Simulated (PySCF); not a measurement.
## CH6BNO3Si: EPR calculation

The run: EPR calculation of CH6BNO3Si, multiplicity 3, SMILES OB(O)O[C]N[SiH3]. Method and program: UKS B3LYP, IGLO-III on B C N O Si, pcH-1 on H, non-relativistic, mean-field spin-orbit, GIAO (PySCF 2.14.0).

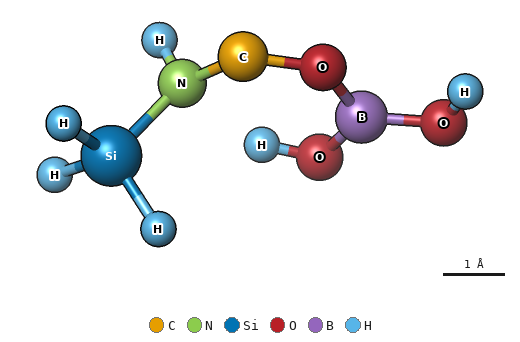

*The input geometry (ball-and-stick view, seen at a tilt).*

Bond lengths as drawn: B–O 1.35 to 1.40 Å, C–N 1.38 Å, C–O 1.33 Å, H–N 1.03 Å, H–O 0.96 to 0.97 Å, H–Si 1.49 Å and N–Si 1.78 Å.

**Input**
```
{"job": {"kind": "epr"}, "charge": 0, "multiplicity": 3}
C     -0.157601     0.479940    -1.167514
N     -0.825322    -0.577254    -0.577643
Si    -2.221623    -0.202857     0.455120
O      1.105680     0.840610    -0.953113
B      1.963997     0.342118     0.037730
O      1.604774    -0.659157     0.867460
O      3.192832     0.902506     0.128614
H     -0.894432    -1.427840    -1.147224
H     -3.313093     0.480059    -0.298853
H     -1.739012     0.675360     1.555161
H     -2.720090    -1.509903     0.975905
H      0.710733    -0.963874     0.645580
H      3.307107     1.605767    -0.517368
```

The first line tells a small driver script what to run in PySCF; the rest is the geometry in Å.

Run on 1 CPU thread, shared host.

Launch command:
```bash
OMP_NUM_THREADS=1 python <driver script> task.json out
```

**What the program printed**
```
UKS, coarse grid
  cycle   1  E = -636.48617829  |g| = 8.05e-01
  cycle   2  E = -636.09848233  |g| = 1.31e+00
  cycle   3  E = -636.70504616  |g| = 1.06e-01
  cycle   4  E = -636.70896862  |g| = 6.11e-02
  cycle   5  E = -636.71065964  |g| = 1.36e-02
  cycle   6  E = -636.71073612  |g| = 9.11e-03
  cycle   7  E = -636.71077522  |g| = 2.24e-03
  cycle   8  E = -636.71078038  |g| = 1.20e-03
  cycle   9  E = -636.71078040  |g| = 6.19e-04
UKS, final grid
  cycle   1  E = -636.71077480  |g| = 1.02e-03
  cycle   2  E = -636.71077409  |g| = 1.78e-03
  cycle   3  E = -636.71077518  |g| = 9.00e-05
  cycle   4  E = -636.71077519  |g| = 2.73e-05
E = -636.71077519 Eh   <S^2> = 2.0054 (exact 2.0000)
g shifts (ppm)      1          2          3
  rmc          -194       -194       -194
  gc             33        -27         15
  oz_so        -291        419        638
  total        -452        198        458
hyperfine (MHz)  atom isotope    a_iso     a_fc   dipolar eigenvalues
    0   13C     404.87     405.00    -67.39      8.25     59.14
    1   14N       7.51       7.52     -5.24     -4.56      9.80
    2  29Si     -34.29     -34.32     -3.22      1.40      1.82
    3   17O     -81.43     -81.46    -15.05     -1.81     16.86
    4   11B      17.62      17.63     -3.23     -0.59      3.82
    5   17O      -1.43      -1.44     -1.82      0.36      1.46
    6   17O      -0.97      -0.98     -1.36     -0.08      1.45
    7    1H      67.03      67.03     -8.49     -4.44     12.93
    8    1H       1.73       1.73     -2.34     -1.84      4.18
    9    1H       1.97       1.97     -2.54     -1.75      4.29
   10    1H       8.70       8.70     -1.60     -1.38      2.98
   11    1H      -1.59      -1.59     -4.93     -0.58      5.50
   12    1H      -0.35      -0.35     -1.98     -1.05      3.03
zero-field splitting (cm-1)  D = 0.8515  E = 0.1028  (spin-spin 0.5065, spin-orbit 0.3478)
```

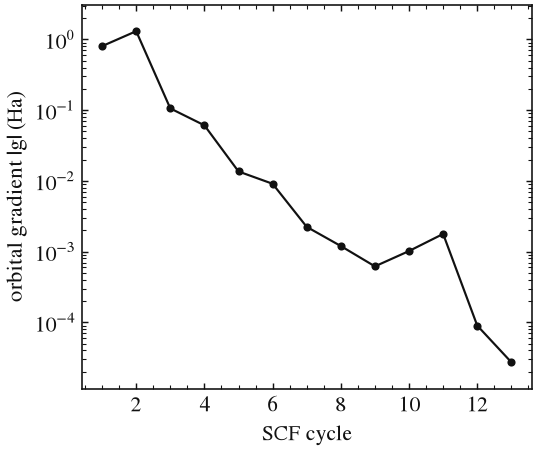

*Convergence of the self-consistent field: orbital gradient |g| against the SCF cycle.*

All cycles printed in the log are drawn one after another.

**Results in brief**

```json
{"quantity": "outcome", "value": "converged"}
{"quantity": "total energy", "value": "−636.710775 hartree"}
{"quantity": "⟨S²⟩", "value": "2.005"}
{"quantity": "isotropic g", "value": "2.0024"}
{"quantity": "wall time", "value": "2.3 min"}
{"quantity": "peak memory", "value": "0.99 GiB"}
```

Hardware used: one thread of Arm Neoverse V1. The machine was shared with other jobs.
